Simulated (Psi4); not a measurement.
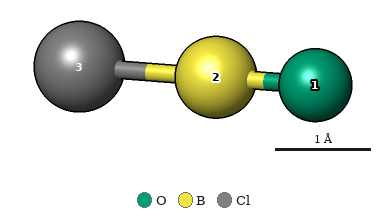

*The structure as given in the input (ball-and-stick view, seen at a tilt; atoms are numbered from 1 in the order of the input).*

Bond lengths as drawn: B–Cl 1.64 Å and B–O 1.19 Å.

# BClO: single-point calculation

BClO (boron chloride oxide), SMILES O=BCl, set up with MP2/aug-cc-pV(D+d)Z, RHF, ddPCM solvent carbon tetrachloride (Psi4 1.11).

The geometry comes from this level: GFN2-xTB.

Input (bclo.in):
```
memory 1.6 GB

molecule {
  O      1.019560     0.606200     0.626990
  B      0.113080     0.066620     0.069470
  Cl    -1.132640    -0.672810    -0.696460
  units angstrom
  symmetry c1
}

set globals {
  basis              aug-cc-pV(D+d)Z
  scf_type           cd
  freeze_core        true
  mp2_type           conv
  num_frozen_uocc    4
  soscf              true
  damping_percentage 10
  maxiter            50
  ddx                true
  ddx_model          pcm
  ddx_solvent        carbontetrachloride
  ddx_radii_set      uff
}

e, wfn = energy("mp2", return_wfn=True)
print_variables()
```

Command:
```bash
psi4 -n 1 bclo.in bclo.out
```

Log:
```
Psi4 1.11 release

  PCM or DDX continuum solvation does not make use of molecular symmetry: further calculations in C1 point group.

   => Loading Basis Set <=

    Name: AUG-CC-PV(D+D)Z
    Role: ORBITAL
    Keyword: BASIS

         ---------------------------------------------------------
                                   SCF
                              RHF Reference
                        1 Threads,   1525 MiB Core
         ---------------------------------------------------------

  ==> Geometry <==

    Molecular point group: c1
    Full point group: Cs

    Geometry (in Angstrom), charge = 0, multiplicity = 1:

       Center              X                  Y                   Z               Mass
    ------------   -----------------  -----------------  -----------------  -----------------
         O            1.612643100600     0.821565702076     0.000000000000    15.994914619570
         B            0.549785929334     0.279333509479     0.000000000000    11.009305360000
         CL          -0.910720468132    -0.463731003979    -0.000000000000    34.968852682000

  Running in c1 symmetry.

  Rotational constants: A = 3378878.71760  B =      0.18106  C =      0.18106 [cm^-1]
  Rotational constants: A = 101296235603.32954  B =   5428.17112  C =   5428.17083 [MHz]
  Nuclear repulsion =   70.603102143163071

  Charge       = 0
  Multiplicity = 1
  Electrons    = 30
  Nalpha       = 15
  Nbeta        = 15

  ==> Algorithm <==

  SCF Algorithm Type is CD.
  DIIS enabled.
  MOM disabled.
  Fractional occupation disabled.
  Guess Type is SAD.
  Energy threshold   = 1.00e-08
  Density threshold  = 1.00e-08
  Integral threshold = 1.00e-12

  ==> Primary Basis <==

  Basis Set: AUG-CC-PV(D+D)Z
    Blend: AUG-CC-PV(D+D)Z
    Number of shells: 30
    Number of basis functions: 78
    Number of Cartesian functions: 85
    Spherical Harmonics?: true
    Max angular momentum: 2

  +----------------------------------------------------------------+
  |                                                                |
  |                        888      888 Y8b    d8Y                 |
  |                        888      888  Y8b  d8Y                  |
  |                        888      888   Y8888Y                   |
  |                    .d88888  .d88888    Y88Y                    |
  |                   d88  888 d88  888    d88b                    |
  |                   888  888 888  888   d8888b                   |
  |                   Y88b 888 Y88b 888  d8Y  Y8b                  |
  |                     Y88888   Y88888 d8Y    Y8b                 |
  |                                                                |
  |                              |
  |                         Version: 0.7.0                         |
  |                                                                |
  +----------------------------------------------------------------+
    enable_fmm              = True
    eta                     = 0.1
    fmm_local_lmax          = 6
    fmm_multipole_lmax      = 9
    incore                  = False
    jacobi_n_diis           = 20
    lmax                    = 9
    logfile                 =
    maxiter                 = 100
    n_lebedev               = 302
    n_proc                  = 1
    shift                   = 0.0
    solvent_kappa           = 0.0
    solvent_epsilon         = 2.228
    solvent_epsilon_optical = 2.129
    tol                     = 1e-08

    DDX numerical integration setup:

    dft_block_scheme     = ATOMIC
    dft_nuclear_scheme   = BECKE
    dft_pruning_scheme   = ROBUST
    dft_radial_points    = 35
    dft_radial_scheme    = BECKE
    dft_spherical_points = 110

    Cavity sphere setup (in Angstrom):

    Charge       X            Y            Z          Radius
    ------   ----------   ----------   ----------   ----------
      8.00     1.612643     0.821566     0.000000     1.925000
      5.00     0.549786     0.279334     0.000000     2.245650
     17.00    -0.910720    -0.463731    -0.000000     2.170850

    Cavity sphere setup (in Bohr):

    Charge       X            Y            Z          Radius
    ------   ----------   ----------   ----------   ----------
      8.00     3.047454     1.552534     0.000000     3.637723
      5.00     1.038945     0.527864     0.000000     4.243663
     17.00    -1.721012    -0.876325    -0.000000     4.102312

  ==> Integral Setup <==

  ==> CDJK: Cholesky-decomposed J/K Matrices <==

    J tasked:                     Yes
    K tasked:                     Yes
    wK tasked:                     No
    Integrals threads:              1
    Memory [MiB]:                1144
    Algorithm:                   Core
    Integral Cache:              NONE
    Schwarz Cutoff:             1E-12
    Cholesky tolerance:      1.00E-04
    No. Cholesky vectors:         348

  Minimum eigenvalue in the overlap matrix is 1.0266765678E-03.
  Reciprocal condition number of the overlap matrix is 1.9412634967E-04.
    Using symmetric orthogonalization.

  ==> Pre-Iterations <==

  SCF Guess: Superposition of Atomic Densities via on-the-fly atomic UHF (no occupation information).

   -------------------------
    Irrep   Nso     Nmo
   -------------------------
     A         78      78
   -------------------------
    Total      78      78
   -------------------------

  ==> Iterations <==

                        Total Energy        Delta E     RMS |[F,P]|

   @RHF iter SAD:  -558.39368191936410   -5.58394e+02   0.00000e+00
   @RHF iter   1:  -559.01920950131375   -6.25528e-01   7.21190e-03 DIIS/ADIIS
   @RHF iter   2:  -559.05778901222243   -3.85795e-02   6.36343e-03 DIIS/ADIIS/DAMP=10%
   @RHF iter   3:  -559.08131828156559   -2.35293e-02   3.86129e-04 SOSCF, nmicro=5/DAMP=10%
   @RHF iter   4:  -559.14165621078848   -6.03379e-02   5.80950e-05 SOSCF, nmicro=5/DAMP=10%
   @RHF iter   5:  -559.14892700630992   -7.27080e-03   5.95899e-06 SOSCF, nmicro=5/DAMP=10%
   @RHF iter   6:  -559.14978109581250   -8.54090e-04   6.27623e-07 SOSCF, nmicro=5/DAMP=10%
   @RHF iter   7:  -559.14986694135871   -8.58455e-05   6.96689e-08 SOSCF, nmicro=5/DAMP=10%
   @RHF iter   8:  -559.14987506029354   -8.11893e-06   8.48354e-09 SOSCF, nmicro=5/DAMP=10%
   @RHF iter   9:  -559.14987579617764   -7.35884e-07   1.16522e-09 SOSCF, nmicro=5/DAMP=10%
   @RHF iter  10:  -559.14987585976326   -6.35856e-08   1.77313e-10 SOSCF, nmicro=4/DAMP=10%
   @RHF iter  11:  -559.14987586482130   -5.05804e-09   2.96398e-11 SOSCF, nmicro=conv/DAMP=10%
  Energy and wave function converged.

  ==> Post-Iterations <==

    Orbital Energies [Eh]
    ---------------------

    Doubly Occupied:

       1A   -104.897877     2A    -20.569796     3A    -10.627352
       4A     -8.095028     5A     -8.091732     6A     -8.091731
       7A     -7.704727     8A     -1.345799     9A     -1.188556
      10A     -0.685021    11A     -0.633747    12A     -0.575578
      13A     -0.575569    14A     -0.499585    15A     -0.499571

    Virtual:

      16A     -0.000896    17A      0.042664    18A      0.053484
      19A      0.054193    20A      0.121563    21A      0.139960
      22A      0.140354    23A      0.174290    24A      0.174310
      25A      0.174366    26A      0.223863    27A      0.234208
      28A      0.235554    29A      0.236639    30A      0.252415
      31A      0.252464    32A      0.324004    33A      0.464970
      34A      0.477439    35A      0.477499    36A      0.481662
      37A      0.481811    38A      0.517540    39A      0.517608
      40A      0.544637    41A      0.621667    42A      0.621723
      43A      0.651856    44A      0.896943    45A      0.953025
      46A      0.953131    47A      1.013203    48A      1.013250
      49A      1.036172    50A      1.186240    51A      1.189711
      52A      1.189753    53A      1.251752    54A      1.251756
      55A      1.277077    56A      1.283782    57A      1.283916
      58A      1.284576    59A      1.284594    60A      1.506516
      61A      1.567616    62A      1.567618    63A      1.832271
      64A      1.880498    65A      1.880533    66A      2.209671
      67A      2.384439    68A      3.626486    69A      3.626670
      70A      3.647826    71A      3.647829    72A      3.796157
      73A      4.082326    74A      5.923392    75A      5.923393
      76A      5.993250    77A      5.993253    78A      6.065363

    Final Occupation by Irrep:
              A
    DOCC [    15 ]
    NA   [    15 ]
    NB   [    15 ]

  @RHF Final Energy:  -559.14987586482130

   => Energetics <=

    Nuclear Repulsion Energy =             70.6031021431630705
    One-Electron Energy =                -911.2416851030545786
    Two-Electron Energy =                 281.4924814545144613
    DD Solvation Energy =                 -0.0037743594442706
    Total Energy =                       -559.1498758648214107

Computation Completed

Properties will be evaluated at   0.000000,   0.000000,   0.000000 [a0]

Properties computed using the SCF density matrix

 Multipole Moments:

 ------------------------------------------------------------------------------------
     Multipole            Electronic (a.u.)      Nuclear  (a.u.)        Total (a.u.)
 ------------------------------------------------------------------------------------

 L = 1.  Multiply by 2.5417464519 to convert [e a0] to [Debye]
 Dipole X            :         -1.5436237            0.3171461           -1.2264776
 Dipole Y            :         -0.7877563            0.1620744           -0.6256819
 Dipole Z            :          0.0000000            0.0000000            0.0000000
 Magnitude           :                                                    1.3768533

 ------------------------------------------------------------------------------------

	total time  =          6 seconds =       0.10 minutes
 MINTS: Wrapper to libmints.

   Calculation information:
      Number of threads:                 1
      Number of atoms:                   3
      Number of AO shells:              30
      Number of SO shells:              30
      Number of primitives:            104
      Number of atomic orbitals:        85
      Number of basis functions:        78

      Number of irreps:                  1
      Integral cutoff                 1.00e-12
      Number of functions per irrep: [  78 ]

 OEINTS: Overlap, kinetic, potential, dipole, and quadrupole integrals
         stored in file 35.

      Computing two-electron integrals...done
      Computed 2316757 non-zero two-electron integrals.
        Stored in file 33.

  Module OCC Options:
  ----------------------------------------------------------------------------
  ACTIVE                        => (empty)
  BASIS_RELATIVISTIC            => (empty)
  BENCH                         => (empty)
  CACHELEVEL                    => (empty)
  CCL_ENERGY                    => (empty)
  CC_MAXITER                    => (empty)
  CC_TYPE                       => (empty)
  CEPA_OS_SCALE                 => (empty)
  CEPA_SOS_SCALE                => (empty)
  CEPA_SS_SCALE                 => (empty)
  CEPA_TYPE                     => (empty)
  CI_TYPE                       => (empty)
  CUBEPROP_BASIS_FUNCTIONS      => (empty)
  CUBEPROP_FILEPATH             => (empty)
  CUBEPROP_ISOCONTOUR_THRESHOLD => (empty)
  CUBEPROP_ORBITALS             => (empty)
  CUBEPROP_TASKS                => (empty)
  CUBIC_BASIS_TOLERANCE         => (empty)
  CUBIC_BLOCK_MAX_POINTS        => (empty)
  CUBIC_GRID_OVERAGE            => (empty)
  CUBIC_GRID_SPACING            => (empty)
  CUTOFF                        => (empty)
  DDX                           => TRUE            !
  DEBUG                         => (empty)
  DERTYPE                       => (empty)
  DF_BASIS_CC                   => (empty)
  DIE_IF_NOT_CONVERGED          => (empty)
  DIIS_MAX_VECS                 => (empty)
  DIIS_MIN_VECS                 => (empty)
  DKH_ORDER                     => (empty)
  DOCC                          => (empty)
  DO_DIIS                       => (empty)
  DO_LEVEL_SHIFT                => (empty)
  DO_SCS                        => (empty)
  DO_SOS                        => (empty)
  E3_SCALE                      => (empty)
  EA_POLES                      => (empty)
  EKT_EA                        => (empty)
  EKT_IP                        => (empty)
  EP_EA_POLES                   => (empty)
  EP_IP_POLES                   => (empty)
  EP_MAXITER                    => (empty)
  EXTERNAL_POTENTIAL_SYMMETRY   => (empty)
  E_CONVERGENCE                 => 1e-06           !
  FREEZE_CORE                   => TRUE            !
  FREEZE_CORE_POLICY            => (empty)
  FROZEN_DOCC                   => (empty)
  FROZEN_UOCC                   => (empty)
  INTEGRAL_PACKAGE              => (empty)
  IP_POLES                      => (empty)
  LEVEL_SHIFT                   => (empty)
  LITERAL_CFOUR                 => (empty)
  LS_THC_BASIS_TOLERANCE        => (empty)
  LS_THC_DF                     => (empty)
  LS_THC_PRUNING_SCHEME         => (empty)
  LS_THC_RADIAL_POINTS          => (empty)
  LS_THC_SPHERICAL_POINTS       => (empty)
  LS_THC_S_EPSILON              => (empty)
  LS_THC_WEIGHTS_TOLERANCE      => (empty)
  MAT_NUM_COLUMN_PRINT          => (empty)
  MAX_MOGRAD_CONVERGENCE        => (empty)
  MAX_RADIAL_MOMENT             => (empty)
  MBIS_D_CONVERGENCE            => (empty)
  MBIS_MAXITER                  => (empty)
  MBIS_PRUNING_SCHEME           => (empty)
  MBIS_RADIAL_POINTS            => (empty)
  MBIS_SPHERICAL_POINTS         => (empty)
  MOGRAD_DAMPING                => (empty)
  MOLDEN_WITH_VIRTUAL           => (empty)
  MO_MAXITER                    => (empty)
  MO_READ                       => (empty)
  MO_STEP_MAX                   => (empty)
  MO_WRITE                      => (empty)
  MP2_OS_SCALE                  => (empty)
  MP2_SOS_SCALE                 => (empty)
  MP2_SOS_SCALE2                => (empty)
  MP2_SS_SCALE                  => (empty)
  MP2_TYPE                      => CONV            !
  MP_TYPE                       => (empty)
  NAT_ORBS                      => (empty)
  NUM_FROZEN_DOCC               => (empty)
  NUM_FROZEN_UOCC               => 4               !
  NUM_GPUS                      => (empty)
  OCC_ORBS_PRINT                => (empty)
  OEPROP                        => (empty)
  OPT_METHOD                    => (empty)
  ORBITAL_OPTIMIZER_PACKAGE     => (empty)
  ORB_OPT                       => FALSE           !
  ORB_RESP_SOLVER               => (empty)
  ORTH_TYPE                     => (empty)
  OS_SCALE                      => (empty)
  PARENT_SYMMETRY               => (empty)
  PCG_BETA_TYPE                 => (empty)
  PCG_CONVERGENCE               => (empty)
  PCG_MAXITER                   => (empty)
  PCM                           => (empty)
  PE                            => (empty)
  PRINT                         => (empty)
  PRINT_NOONS                   => (empty)
  PROPERTIES                    => (empty)
  PROPERTIES_ORIGIN             => (empty)
  PUREAM                        => (empty)
  QC_MODULE                     => (empty)
  RAS1                          => (empty)
  RAS2                          => (empty)
  RAS3                          => (empty)
  RAS4                          => (empty)
  RELATIVISTIC                  => (empty)
  RELAXED                       => (empty)
  REMP_A                        => (empty)
  RESTRICTED_DOCC               => (empty)
  RESTRICTED_UOCC               => (empty)
  RMS_MOGRAD_CONVERGENCE        => (empty)
  R_CONVERGENCE                 => (empty)
  SCF_TYPE                      => CD              !
  SCREENING                     => (empty)
  SCS_TYPE                      => (empty)
  SOCC                          => (empty)
  SOS_TYPE                      => (empty)
  SPIN_SCALE_TYPE               => NONE            !
  SS_SCALE                      => (empty)
  SYMMETRIZE                    => (empty)
  TPDM_ABCD_TYPE                => (empty)
  WFN                           => (empty)
  WFN_TYPE                      => OMP2            !
  WRITER_FILE_LABEL             => (empty)
  ZORA_BASIS_TOLERANCE          => (empty)
  ZORA_NR_DEBUG                 => (empty)
  ZORA_PRUNING_SCHEME           => (empty)
  ZORA_RADIAL_POINTS            => (empty)
  ZORA_SPHERICAL_POINTS         => (empty)

 ==============================================================================
 ==============================================================================
 ==============================================================================

                             MP2

 ==============================================================================
 ==============================================================================
 ==============================================================================

	MO spaces per irreps...

	IRREP   FC    OCC   VIR  FV
	==============================
	   A     7     8    59    4
	==============================

	Memory is   1600 MB
	Cost of iabc is     24 MB
	Cost of abcd is    120 MB
	Switching to the incore algorithm for iabc..
	Switching to the incore algorithm for abcd..

RuntimeError: Frozen virtual not implemented in OCC module standard methods

Printing out the relevant lines from the Psithon --> Python processed input file:
    core.set_global_option("MAXITER", 50)
    core.set_global_option("DDX", "true")
    core.set_global_option("DDX_MODEL", "pcm")
    core.set_global_option("DDX_SOLVENT", "carbontetrachloride")
    core.set_global_option("DDX_RADII_SET", "uff")
--> e, wfn = energy("mp2", return_wfn=True)
    print_variables()

!----------------------------------------------------------------!
!                                                                !
!  Frozen virtual not implemented in OCC module standard methods !
!                                                                !
!----------------------------------------------------------------!

    Psi4 run time: 0:00:06.26
```

Outcome:

```json
{"quantity": "outcome", "value": "refused by the program"}
{"quantity": "hardware", "value": "1 thread of Intel Xeon (Granite Rapids), 16 GiB of memory available, shared host"}
```

Settings chosen away from the usual ones: num_frozen_uocc set to 4; soscf set to true; damping_percentage set to 10. The program refused the input: “Frozen virtual not implemented in OCC module standard methods”

Run time: the Psi4 run behind this (3 atoms in its input) lasted 7.2 s of wall time on one thread of Intel Xeon 6975P-C (Granite Rapids). The machine was shared, so the time is rough.
